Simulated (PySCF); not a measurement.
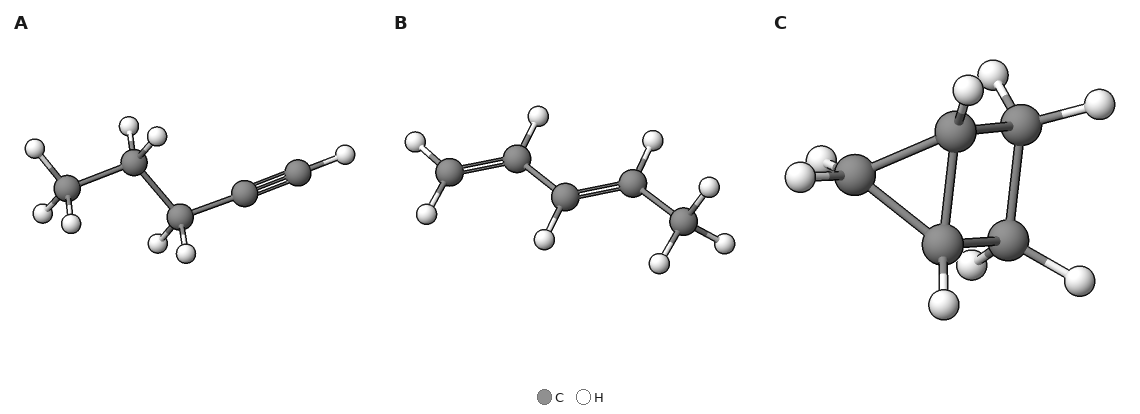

Source: calculation with PySCF.

```xyz
13
charge 0, multiplicity 1
C    -2.6154    0.5478    0.1924
C    -1.5226   -0.1476   -0.1537
C    -0.1685    0.1983    0.2413
C     0.9239   -0.5017   -0.1079
C     2.3229   -0.1709    0.2812
H    -3.6138    0.2450   -0.1313
H    -2.5431    1.4457    0.8141
H    -1.6330   -1.0431   -0.7778
H    -0.0510    1.0933    0.8659
H     0.7860   -1.3938   -0.7332
H     2.3695    0.7321    0.9073
H     2.7884   -1.0005    0.8404
H     2.9555   -0.0049   -0.6075
```

Question: Which picture belongs to the input above?

Answer: B. The file holds C5H8, `C=C/C=C/C`.

Time and hardware: 3 timed runs behind this (inputs of 13 atoms) needed 14 to 29 s of wall time each, on one thread (processor not recorded).
